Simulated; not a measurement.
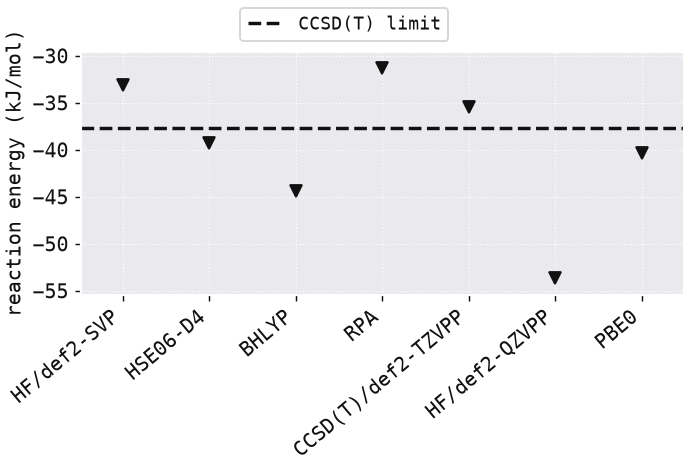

Electronic reaction energy of C₂H₈AlFSi (C[CH]([AlH2])[SiH2]F) + SiH₄S ([SiH3]S) → Si₂H₅SF (F[SiH2]S[SiH3]) + C₂H₇Al (C[CH2][AlH2]) (SMILES in brackets) at several levels (functionals in def2-TZVPP unless a basis is named), isolated molecules at PBE0-D4 triple-zeta geometries, minima by their frequencies, no zero-point or thermal terms. The line is frozen-core CCSD(T) at the basis limit (MP2 extrapolated from triple and quadruple zeta, plus CCSD(T) less MP2 in a smaller set). RPA holds a correlation term that converges slowly with the basis, so part of the distance to the limit is basis error. No dispersion term is added to BHLYP and PBE0. The distance of HF/def2-SVP and CCSD(T)/def2-TZVPP to the limit includes basis error.

### What range do the values span, the line included?

From −53.7 kJ/mol (HF/def2-QZVPP) to −31.3 kJ/mol (RPA).

### Which level comes closest to the line (CCSD(T) limit), and which misses most?

Closest HSE06-D4 (−39.3 kJ/mol), against −37.7 kJ/mol; farthest HF/def2-QZVPP (−53.7 kJ/mol).

Note: one conformer of each flexible molecule.
